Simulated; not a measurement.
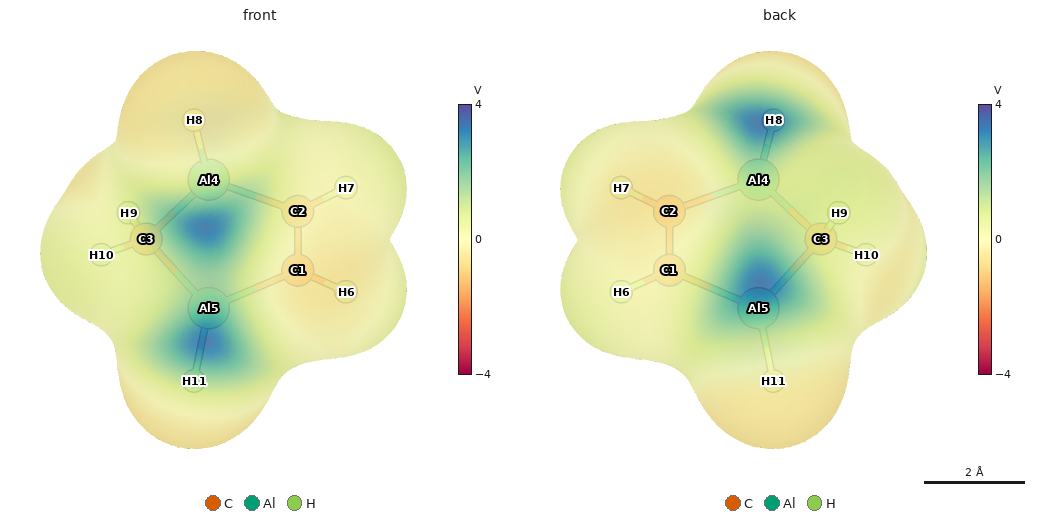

Figure 1: C$_{3}$H$_{6}$Al$_{2}$ (SMILES [CH]1=[CH][AlH][CH2][AlH]1). The electrostatic potential painted on the density surface at 0.002 e/bohr³, seen from the front and from behind; the colour scale runs from red (negative) to blue (positive).

Geometry: B3LYP-D3(BJ)/def2-SVP.

Computed with an electronic-structure code, isolated molecule in a Gaussian basis; Kohn-Sham density functional theory, functional PBE0.

The calculation's input:

```
crystal:
  periodic: [false, false, false]
  atoms:
    - {symbol: C, position_ang: [-2.164517, 0.183741, 0.699013]}
    - {symbol: C, position_ang: [-2.066428, -0.821526, -0.223704]}
    - {symbol: C, position_ang: [-0.100235, 1.329165, -1.343662]}
    - {symbol: Al, position_ang: [-0.701681, -0.517031, -1.609061]}
    - {symbol: Al, position_ang: [-0.915648, 1.676363, 0.404222]}
    - {symbol: H, position_ang: [-2.892247, 0.074260, 1.520181]}
    - {symbol: H, position_ang: [-2.718785, -1.703416, -0.111489]}
    - {symbol: H, position_ang: [-0.192774, -1.601911, -2.651494]}
    - {symbol: H, position_ang: [-0.623445, 1.963509, -2.090527]}
    - {symbol: H, position_ang: [0.974237, 1.543667, -1.463057]}
    - {symbol: H, position_ang: [-0.626899, 2.849823, 1.434869]}
basis:
  gaussian: {orbitals: def2-TZVPD}
output: {forces: true, orbitals: {seedname: orbitals}}
hamiltonian: {xc: {name: PBE0}}
```

Launched as:

```sh
dft run input.yaml --threads 2 --pin off --max-ram 4350MiB --events-out events.jsonl --progress --plain --runs-dir runs
```

Question: Where is the surface potential most negative and most positive?

Answer: The most negative region (about −0.5 V) lies over C1, C2, H8 and H11, the most positive (about +3.3 V) over Al4 and Al5.

Question: How polar is the molecule by this calculation?

Answer: Its dipole moment is 0.32 D.

The run behind this (11 atoms in its input) took 12 s on 2 threads of Arm Neoverse V2. The host was shared, and the program was a development build.
